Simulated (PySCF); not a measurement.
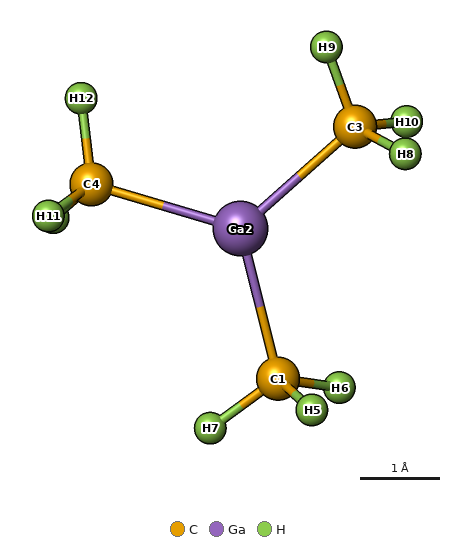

*The structure (ball-and-stick view, seen at a tilt; atoms are numbered from 1 in the order of the input). Sticks mark near contacts.*

Bond lengths as drawn: C–Ga 1.97 to 1.98 Å and C–H 1.10 Å.

## C₃H₉Ga: core-level calculation

C₃H₉Ga (trimethylgallium), computed with delta-SCF UKS PBE, pcX-2 on the ionised atom, pcseg-1 elsewhere, spin-free X2C (PySCF 2.14.0).

Figures and captions count atoms from 1; the log counts them from 0 in places.

## Input
```
{"job": {"kind": "xps", "xc": "PBE"}, "charge": 0, "multiplicity": 1}
C     -0.651650     1.828238     0.219866
Ga    -0.004424    -0.035280     0.088419
C      1.939464    -0.360747     0.226528
C     -1.292916    -1.506209    -0.185552
H     -0.267929     2.421480    -0.627239
H     -0.266939     2.306242     1.135771
H     -1.748882     1.902908     0.221627
H      2.493905     0.292585    -0.466891
H      2.219524    -1.404830     0.024552
H      2.285216    -0.103385     1.242221
H     -1.727590    -1.422293    -1.196751
H     -0.840223    -2.504142    -0.093133
H     -2.133652    -1.430992     0.522882
```

The first line tells a small driver script what to run in PySCF; the rest is the geometry in Å.

Hardware: 1 CPU thread, shared host.

Command:
```bash
OMP_NUM_THREADS=1 python <driver script> task.json out
```

## The program's output
```
ground state, core basis on atom 0 (C), 145 functions
  cycle   1  E = -2058.93455742  |g| = 7.54e-01
  cycle   2  E = -2058.71818247  |g| = 1.13e+00
  cycle   3  E = -2059.08708439  |g| = 3.45e-02
  cycle   4  E = -2059.08724271  |g| = 2.36e-02
  cycle   5  E = -2059.08738192  |g| = 7.46e-03
  cycle   6  E = -2059.08739610  |g| = 1.16e-03
  cycle   7  E = -2059.08739365  |g| = 3.73e-04
  E(ground) = -2059.09188226 Eh
hole in C 1s of atom 0
  cycle   1  E = -2047.90528081  |g| = 1.52e+00
  cycle   2  E = -2047.01542796  |g| = 1.97e+00
  cycle   3  E = -2048.42154081  |g| = 3.42e-01
  cycle   4  E = -2048.45636707  |g| = 1.83e-01
  cycle   5  E = -2048.47436175  |g| = 4.15e-02
  cycle   6  E = -2048.47525854  |g| = 4.49e-03
  cycle   7  E = -2048.47526707  |g| = 1.56e-03
  cycle   8  E = -2048.47526817  |g| = 9.75e-04
  cycle   9  E = -2048.47526875  |g| = 2.14e-04
  E(ion) = -2048.47979614 Eh   <S^2> = 0.7610   hole on atom = 1.000   binding energy = 288.770 eV
```

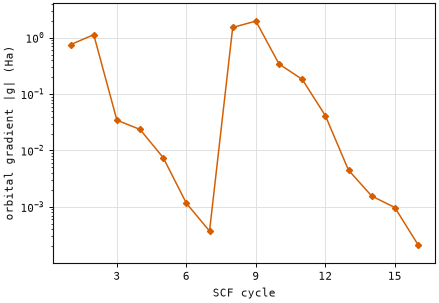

*Convergence of the self-consistent field: orbital gradient |g| against the SCF cycle.*

All cycles printed in the log are drawn one after another.

## Results in brief

- outcome: converged
- wall time: 3.2 s
- peak memory: 0.48 GiB

Hardware: one thread of Arm Neoverse V2. The machine was shared with other jobs.
